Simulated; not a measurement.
# ClH3Si: molecular dynamics, part 2 of 2

The plan is to follow the molecule's vibrations and see whether its bonds hold. The start is relaxed first. Runs: 250 steps of 0.5 fs at constant energy, with velocities drawn for 3000 K; 250 steps of 0.5 fs at constant energy, with velocities drawn for 400 K. SMILES of the start: [SiH3]Cl.

RKS revPBE-D4/def2-SVP. Earlier steps stand in the parts before.

## (7) Positions and forces

Extended XYZ, with forces in eV/Å:

```xyz
5
time_fs=15.5 T=2013 dE=0.3846
Si   -0.035    0.009   -0.007    3.002   -0.668    0.374
Cl    0.011   -0.005    2.113   -0.617    0.242   -0.512
H     1.542    0.112   -0.248   -1.191   -0.296   -0.029
H    -0.443    1.161   -0.817   -0.899    0.566    0.107
H    -0.492   -1.327   -0.517   -0.295    0.156    0.060
5
time_fs=31.0 T=1577 dE=0.5546
Si    0.019    0.013   -0.008    0.752   -2.219    0.595
Cl   -0.009    0.003    2.103    0.214   -0.079   -0.154
H     1.578   -0.210   -0.445   -1.671    0.796    0.135
H    -1.030    0.991   -0.246    0.102    1.282   -0.729
H    -0.766   -1.224   -0.503    0.602    0.221    0.153
5
time_fs=47.0 T=922 dE=0.8089
Si    0.018   -0.023    0.034    1.054    0.686   -2.009
Cl   -0.017    0.006    2.086    0.502   -0.223    0.558
H     1.246    0.440   -0.980   -0.313   -1.340    1.465
H    -0.481    1.306   -0.324   -1.385    0.401   -0.068
H    -0.644   -1.310   -0.440    0.141    0.475    0.054
5
time_fs=62.5 T=1072 dE=0.7507
Si   -0.003    0.025    0.000    1.782   -2.597    0.556
Cl    0.001   -0.004    2.096   -0.383    0.228    0.067
H     1.690   -0.258   -0.124   -2.054    0.960   -0.592
H    -0.990    0.982   -0.536    0.307    0.896   -0.257
H    -0.622   -1.308   -0.505    0.347    0.513    0.226
5
time_fs=78.0 T=1486 dE=0.5903
Si   -0.018    0.000   -0.002    2.573   -0.315   -0.602
Cl    0.000   -0.002    2.112   -0.240    0.085   -0.605
H     1.701    0.207   -0.481   -2.226   -0.544    0.600
H    -0.585    1.226   -0.659   -0.419   -0.100    0.287
H    -0.611   -1.347   -0.526    0.312    0.874    0.320
5
time_fs=94.0 T=1512 dE=0.5800
Si    0.019   -0.005    0.011    0.473    0.057   -1.411
Cl   -0.014    0.004    2.100    0.535   -0.301    0.031
H     1.494    0.011   -0.943   -1.699    0.069    1.577
H    -0.790    1.280   -0.183    0.350   -0.421   -0.467
H    -0.740   -1.262   -0.490    0.340    0.597    0.269
5
time_fs=109.5 T=1778 dE=0.4772
Si    0.002    0.017    0.018    0.684   -1.477   -0.744
Cl    0.001   -0.005    2.086   -0.050    0.139    0.385
H     1.650   -0.186   -0.374   -2.125    0.580    0.121
H    -0.915    1.130   -0.481    0.749    0.121    0.014
H    -0.814   -1.246   -0.455    0.743    0.636    0.224
5
time_fs=125.0 T=1154 dE=0.7188
Si   -0.048    0.007    0.017    3.279   -0.669   -0.905
Cl    0.015   -0.007    2.096   -0.585    0.230    0.045
H     1.559    0.171   -0.312   -1.341   -0.750    0.300
H    -0.216    1.247   -0.799   -1.276    0.217    0.285
H    -0.520   -1.373   -0.524   -0.077    0.971    0.275
```

Reading of run 1. The temperature starts at 3000 K and averages 1412 K in the second half, where it ranges from 345 to 2229 K; a mean near half the start is what vibrations about a minimum give, since they share energy equally between motion and strain. The total energy strays from its start by at most 1.24 meV/atom, 1.1 % of the mean kinetic energy, so a step of 0.5 fs is short enough over this time. The bonding pattern survives the run.

## (8) Run 2

250 steps of 0.5 fs at constant energy, with velocities drawn for 400 K, starting from the last frame of an earlier run, with new velocities.

input.yaml

```yaml
crystal:
  periodic: [false, false, false]
  atoms:
    - { symbol: Si, position_ang: [-0.047704, 0.007259, 0.016863] }
    - { symbol: Cl, position_ang: [0.01473, -0.007023, 2.09587] }
    - { symbol: H, position_ang: [1.559402, 0.170605, -0.311996] }
    - { symbol: H, position_ang: [-0.216375, 1.247419, -0.799222] }
    - { symbol: H, position_ang: [-0.519881, -1.373288, -0.523728] }
basis:
  gaussian: { orbitals: def2-SVP }
hamiltonian:
  xc: revpbe
  dispersion: d4
md:
  timestep: 0.5
  n_steps: 250
  ensemble: nve
  temperature: 400.0
  initial_velocities: maxwell_boltzmann
  seed: 806537
```

On the command line:

```console
> dft run input.yaml --threads 1 --pin off --max-ram 2048MiB --backend cpu --events-out ev --progress --plain --runs-dir out
```

Output (excerpt; [...] marks lines left out):

```text
Warning: RAYON_NUM_THREADS=1 ignored (pool sized by the plan → 1); use --threads N
[...]
Functional definition: revPBE
[...]
565 factors; their error is unknown
[...]
mean field -20438.92724478 eV, -751.1167222433 hartree, gradient 3.5e-5 eV, S^2 0.000000; 0 other end points of the search recorded, 0 dependent functions left out
[...]
reference -20438.92727706 eV, -751.1167234296 hartree; 17, 17 occupied and 34, 34 virtual orbitals, 565 factors
md step     0: t =     0.00 fs  T =   400.0 K  F+E_penalty+E_count = -20439.15226802 eV  E_kin = 0.155112 eV  conserved = -20438.99715602 eV  (22 SCF iters)
[...]
md step    18: t =     9.00 fs  T =  1746.4 K  F+E_penalty+E_count = -20439.67641684 eV  E_kin = 0.677208 eV  conserved = -20438.99920891 eV  (26 SCF iters, 3 dispersion substeps)
[...]
md step    36: t =    18.00 fs  T =  1294.0 K  F+E_penalty+E_count = -20439.50037450 eV  E_kin = 0.501802 eV  conserved = -20438.99857238 eV  (26 SCF iters, 3 dispersion substeps)
[...]
md step    54: t =    27.00 fs  T =  1209.4 K  F+E_penalty+E_count = -20439.46681704 eV  E_kin = 0.468977 eV  conserved = -20438.99783967 eV  (26 SCF iters, 3 dispersion substeps)
[...]
md step    70: t =    35.00 fs  T =  1286.4 K  F+E_penalty+E_count = -20439.49774975 eV  E_kin = 0.498825 eV  conserved = -20438.99892511 eV  (25 SCF iters, 3 dispersion substeps)
md step    71: t =    35.50 fs  T =  1172.3 K  F+E_penalty+E_count = -20439.45332285 eV  E_kin = 0.454606 eV  conserved = -20438.99871639 eV  (25 SCF iters, 3 dispersion substeps)
```

## (9) The log goes on: dynamics from the last frame of an earlier run

Output, continued (excerpt; [...] marks lines left out):

```text
md step    72: t =    36.00 fs  T =  1021.7 K  F+E_penalty+E_count = -20439.39444713 eV  E_kin = 0.396191 eV  conserved = -20438.99825596 eV  (25 SCF iters, 3 dispersion substeps)
[...]
md step    94: t =    47.00 fs  T =  1260.7 K  F+E_penalty+E_count = -20439.48616565 eV  E_kin = 0.488889 eV  conserved = -20438.99727697 eV  (27 SCF iters, 3 dispersion substeps)
[...]
md step   116: t =    58.00 fs  T =   790.4 K  F+E_penalty+E_count = -20439.30527149 eV  E_kin = 0.306501 eV  conserved = -20438.99877069 eV  (26 SCF iters, 3 dispersion substeps)
[...]
md step   138: t =    69.00 fs  T =  1946.6 K  F+E_penalty+E_count = -20439.75351594 eV  E_kin = 0.754854 eV  conserved = -20438.99866201 eV  (26 SCF iters, 3 dispersion substeps)
[...]
md step   160: t =    80.00 fs  T =   610.9 K  F+E_penalty+E_count = -20439.23402951 eV  E_kin = 0.236885 eV  conserved = -20438.99714439 eV  (26 SCF iters, 3 dispersion substeps)
md step   161: t =    80.50 fs  T =   713.5 K  F+E_penalty+E_count = -20439.27393642 eV  E_kin = 0.276669 eV  conserved = -20438.99726740 eV  (27 SCF iters, 3 dispersion substeps)
```

## (10) The log goes on: dynamics from the last frame of an earlier run

Output, continued (excerpt; [...] marks lines left out):

```text
md step   162: t =    81.00 fs  T =   826.5 K  F+E_penalty+E_count = -20439.31790064 eV  E_kin = 0.320505 eV  conserved = -20438.99739519 eV  (26 SCF iters, 3 dispersion substeps)
[...]
md step   180: t =    90.00 fs  T =  1340.2 K  F+E_penalty+E_count = -20439.51792944 eV  E_kin = 0.519699 eV  conserved = -20438.99823066 eV  (26 SCF iters, 3 dispersion substeps)
[...]
md step   198: t =    99.00 fs  T =  1386.2 K  F+E_penalty+E_count = -20439.53568516 eV  E_kin = 0.537546 eV  conserved = -20438.99813905 eV  (26 SCF iters, 3 dispersion substeps)
[...]
md step   216: t =   108.00 fs  T =  1105.1 K  F+E_penalty+E_count = -20439.42631182 eV  E_kin = 0.428533 eV  conserved = -20438.99777894 eV  (25 SCF iters, 3 dispersion substeps)
[...]
md step   248: t =   124.00 fs  T =  1904.9 K  F+E_penalty+E_count = -20439.73709530 eV  E_kin = 0.738688 eV  conserved = -20438.99840750 eV  (26 SCF iters, 3 dispersion substeps)
md step   249: t =   124.50 fs  T =  1814.9 K  F+E_penalty+E_count = -20439.70191943 eV  E_kin = 0.703781 eV  conserved = -20438.99813811 eV  (26 SCF iters, 3 dispersion substeps)
[...]
md step   250: t =   125.00 fs  T =  1706.0 K  F+E_penalty+E_count = -20439.65944258 eV  E_kin = 0.661537 eV  conserved = -20438.99790547 eV  (22 SCF iters, 3 dispersion substeps)
Total energy: -20439.65947517 eV, -751.1436312138 hartree
Atom 0 at     0.007389     0.002938     0.013608 Å, force    -0.341577    -0.234142    -0.897811 eV/Å
Atom 1 at    -0.000056     0.001098     2.092367 Å, force     0.174598     0.065119     0.137640 eV/Å
Atom 2 at     1.510690    -0.023058    -0.556738 Å, force    -1.386556     0.195379     0.472046 eV/Å
Atom 3 at    -0.935504     1.179478    -0.447046 Å, force     0.962890    -0.587876     0.176709 eV/Å
Atom 4 at    -0.767035    -1.276888    -0.417285 Å, force     0.590645     0.561519     0.111416 eV/Å
Dipole moment:     0.041955     0.024123    -0.253907 e Å
```

It took 3.7 min on 1 thread of Arm Neoverse V1, shared host; peak memory 0.094 GiB.

## (11) The trajectory

One step in 10; energies are changes from step 0:

```tsv
time (fs)	T (K)	potential energy change (meV/atom)	total energy change (meV/atom)
0.0	400	0.0	0.00
5.0	775	-29.1	0.00
10.0	1748	-104.9	-0.32
15.0	1108	-54.9	-0.01
20.0	931	-41.3	-0.15
25.0	1362	-75.0	-0.39
30.0	892	-38.1	0.04
35.0	1286	-69.1	-0.35
40.0	1027	-48.8	-0.20
45.0	1227	-64.2	-0.02
50.0	1594	-92.8	-0.25
55.0	313	7.0	0.26
60.0	781	-29.6	-0.09
65.0	1419	-79.1	-0.09
70.0	1723	-102.7	-0.18
75.0	754	-27.6	-0.11
80.0	611	-16.4	0.00
85.0	1498	-85.4	-0.23
90.0	1340	-73.1	-0.22
95.0	740	-26.3	0.05
100.0	1485	-84.4	-0.27
105.0	1447	-81.5	-0.25
110.0	575	-13.5	0.02
115.0	645	-19.0	-0.03
120.0	1408	-78.1	0.02
125.0	1706	-101.4	-0.15
```

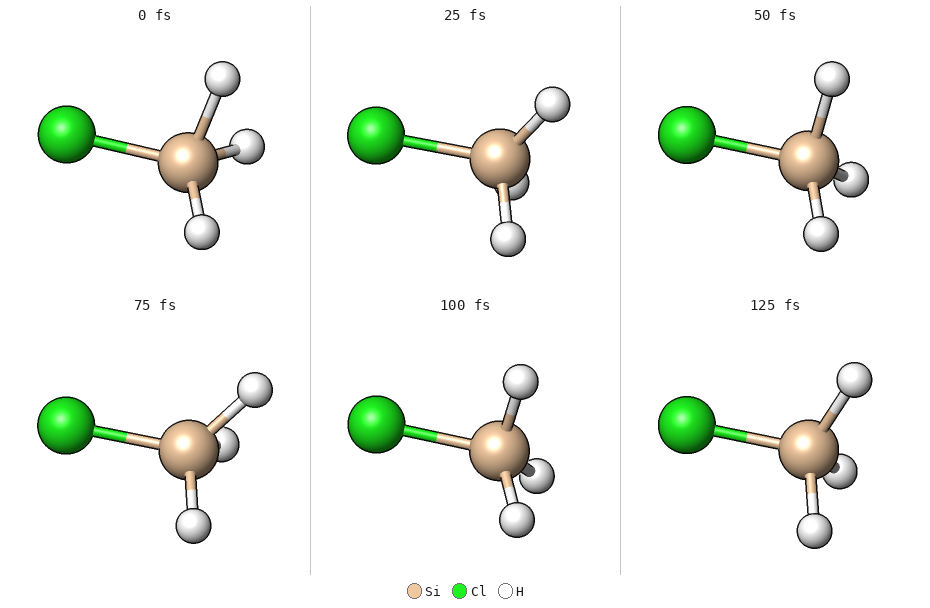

The system at six times, viewed from a chosen angle. Sticks join atoms within a bonding distance in each frame.

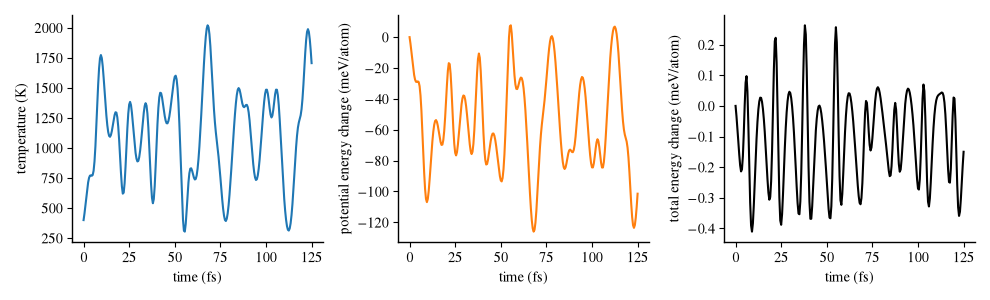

Traces against time; each panel has its own scale.

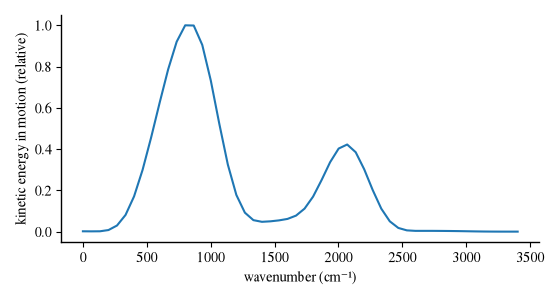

Power spectrum of the mass-weighted velocities; a run of 125 fs resolves no finer than about 530 cm⁻¹.

Maxima of the velocity power spectrum (cm⁻¹, relative height; resolution about 530 cm⁻¹): 800 (100), 2070 (42).

## (12) Snapshots as a file

Extended XYZ, with forces in eV/Å:

```xyz
5
time_fs=15.5 T=1141 dE=-0.2875
Si    0.009    0.021   -0.006   -0.115   -1.451    0.007
Cl   -0.001   -0.007    2.105    0.039    0.265   -0.288
H     1.590   -0.192   -0.407   -1.785    0.582    0.082
H    -0.966    1.099   -0.537    1.014    0.008    0.154
H    -0.849   -1.246   -0.378    0.847    0.596    0.045
5
time_fs=31.0 T=977 dE=-0.2238
Si    0.019   -0.009    0.010    0.061    0.415   -1.591
Cl   -0.013    0.004    2.102    0.536   -0.372   -0.041
H     1.397    0.093   -0.949   -1.246   -0.126    1.535
H    -0.753    1.326   -0.177    0.293   -0.777   -0.390
H    -0.706   -1.292   -0.544    0.355    0.859    0.487
5
time_fs=47.0 T=1261 dE=-0.3339
Si   -0.015    0.000    0.014    1.973    0.103   -0.918
Cl    0.002   -0.002    2.093   -0.358    0.038    0.114
H     1.658    0.162   -0.305   -2.081   -0.366    0.076
H    -0.682    1.241   -0.621    0.092   -0.571    0.421
H    -0.630   -1.329   -0.531    0.374    0.796    0.308
5
time_fs=62.5 T=827 dE=-0.1655
Si   -0.001    0.027    0.009    1.196   -2.336   -0.396
Cl    0.000   -0.005    2.095   -0.238    0.321    0.067
H     1.646   -0.220   -0.290   -1.967    0.885   -0.098
H    -0.973    1.010   -0.619    0.660    0.301    0.170
H    -0.612   -1.353   -0.448    0.349    0.829    0.256
5
time_fs=78.0 T=392 dE=0.0032
Si    0.019   -0.024    0.009    0.365    1.069   -1.356
Cl   -0.016    0.007    2.104    0.535   -0.235   -0.138
H     1.256    0.422   -0.983   -0.443   -1.238    1.389
H    -0.546    1.357   -0.294   -0.844   -0.550    0.007
H    -0.665   -1.362   -0.420    0.388    0.954    0.099
5
time_fs=94.0 T=754 dE=-0.1371
Si    0.011    0.005   -0.006    0.273   -1.530    0.170
Cl   -0.002    0.007    2.104    0.057   -0.175   -0.231
H     1.605   -0.174   -0.375   -1.787    0.727    0.011
H    -1.086    0.999   -0.283    0.743    0.677   -0.430
H    -0.751   -1.211   -0.633    0.715    0.300    0.479
5
time_fs=109.5 T=690 dE=-0.1125
Si   -0.045    0.005    0.016    3.264   -0.497   -0.887
Cl    0.015   -0.004    2.095   -0.612    0.287    0.095
H     1.573    0.203   -0.285   -1.533   -0.571    0.184
H    -0.386    1.199   -0.845   -0.961   -0.092    0.483
H    -0.443   -1.415   -0.456   -0.158    0.873    0.124
5
time_fs=125.0 T=1706 dE=-0.5072
Si    0.007    0.003    0.014   -0.342   -0.234   -0.898
Cl    0.000    0.001    2.092    0.175    0.065    0.138
H     1.511   -0.023   -0.557   -1.387    0.195    0.472
H    -0.935    1.179   -0.447    0.963   -0.588    0.177
H    -0.767   -1.277   -0.417    0.591    0.561    0.111
```

On run 2: The temperature starts at 400 K and averages 1163 K in the second half, where it ranges from 313 to 2021 K; the start was no minimum (force components up to 3.3 eV/Å), and the potential energy that it sheds (59 meV/atom) turns into motion, which in so few atoms is no thermal temperature. The total energy strays from its start by at most 0.41 meV/atom, 0.5 % of the mean kinetic energy, which is good for a step of 0.5 fs. The bonding pattern survives the run.

## (13) Results

This closing draws on all 2 parts.

```
                                 quantity                                     value
                  relaxation of the start                   3 moves, 0.064 eV lower
                            run 1: length                       250 steps of 0.5 fs
  run 1: temperature, first and last step                           3000 and 1154 K
          run 1: temperature, second half           mean 1412 K, from 345 to 2229 K
     run 1: potential energy, second half  +124 meV/atom from this run's first step
run 1: largest change of the total energy                             1.24 meV/atom
            run 1: bonds formed or broken                                         0
                            run 2: length                       250 steps of 0.5 fs
  run 2: temperature, first and last step                            400 and 1706 K
          run 2: temperature, second half           mean 1163 K, from 313 to 2021 K
     run 2: potential energy, second half   -59 meV/atom from this run's first step
run 2: largest change of the total energy                             0.41 meV/atom
            run 2: bonds formed or broken                                         0
```

What this shows: Mean temperatures of the second halves: 1412 K, 1163 K. No bond formed or broke in any run. Averages from a run of 125 fs with 5 atoms are rough. The nuclei move classically, without zero-point motion, which matters most for hydrogen.
